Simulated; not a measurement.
C₁₁H₁₁Cl₂NRu

```xyz
26

Ru    0.6878    0.9384    0.3327
C    -0.2910   -0.0816    1.9622
C     1.1150   -0.3548    2.0643
C     2.0249    0.7454    2.0271
C     1.5547    2.0997    1.9763
C     0.1466    2.3379    1.8979
C    -0.7941    1.2596    1.9319
H    -0.9961   -0.9219    1.8543
H     1.4888   -1.3888    2.0504
H     3.1033    0.5476    1.9368
H     2.2649    2.9299    1.8638
H    -0.2149    3.3594    1.7082
H    -1.8700    1.4536    1.8158
Cl    2.6098    0.5932   -1.0356
Cl   -0.0318    2.6100   -1.2070
N    -0.2451   -0.4072   -0.9892
C    -1.4834   -0.1484   -1.4687
C    -2.1678   -1.0651   -2.2740
C    -1.5517   -2.2808   -2.6022
C    -0.2600   -2.5302   -2.1181
C     0.3664   -1.5684   -1.3183
H    -1.8892    0.8431   -1.2177
H    -3.1720   -0.8122   -2.6433
H    -2.0675   -3.0198   -3.2342
H     0.2749   -3.4594   -2.3618
H     1.3975   -1.6795   -0.9512
```

Geometry: PBE-D4/def2-SVP; core potentials replace the inner electrons of Ru.

Method: RKS PBE0-D4/def2-TZVP.

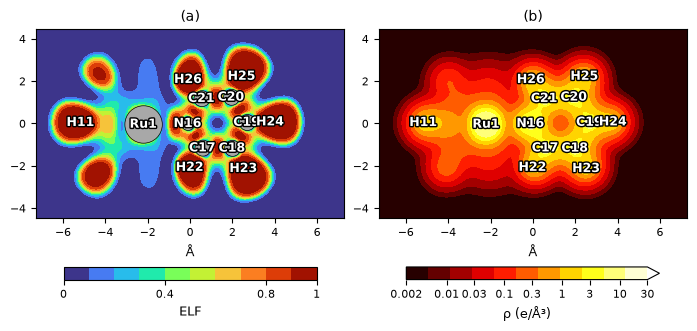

Figure 1. (a) ELF; (b) electron density on the plane of atoms N16, C21 and C20. Grey discs cover the atomic cores in the ELF map.

What do the fields say about this system?

- Atoms in the plane: Ru, H, N and C.
- C–N (1.35 Å): ρ is about 2.4 e/Å³ halfway; the ELF peaks at about 0.95 between the atoms: localised, covalent bonding.
- C–C (1.40 Å): ρ is about 2.1 e/Å³ halfway; the ELF peaks at about 0.95 between the atoms (localised, covalent bonding).
- Ru–N (2.10 Å): the density is about 0.66 e/Å³ at the midpoint; the ELF peaks at about 0.95 in the valence shell of N, 0.6 Å from its nucleus, and is about 0.20 at the midpoint.
- C–H (1.10 Å): ρ is about 2.1 e/Å³ halfway; the ELF climbs to about 1 towards the hydrogen, as it does in any bond to H (an ordinary covalent bond to hydrogen).

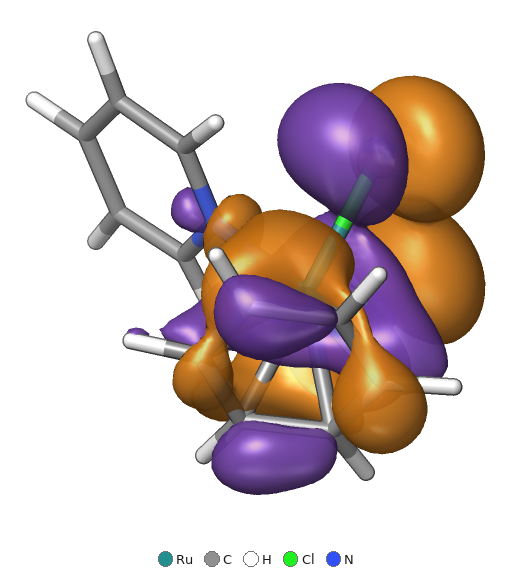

Figure 2. One frontier orbital at ±0.06 Å⁻³ᐟ² (orange and purple are the two phases), seen at an oblique angle.

Which orbital is it: HOMO or LUMO?

The HOMO, at −6.05 eV. It lies mainly on Ru1 (about 35 %), Cl15 (about 20 %) and Cl14 (about 20 %).

The PBE0-D4/def2-TZVP single point behind this (26 atoms in its input) needed 6 s (wall time) on one NVIDIA H100 GPU, with 2 threads of AMD EPYC 7R13. Launch command: `dft run in.yaml --threads 2 --pin off --events-out ev --progress --plain --max-ram 32768MiB --backend cuda --devices 0, --max-vram 18GiB`. The host and GPU were shared, and the program was a development build.
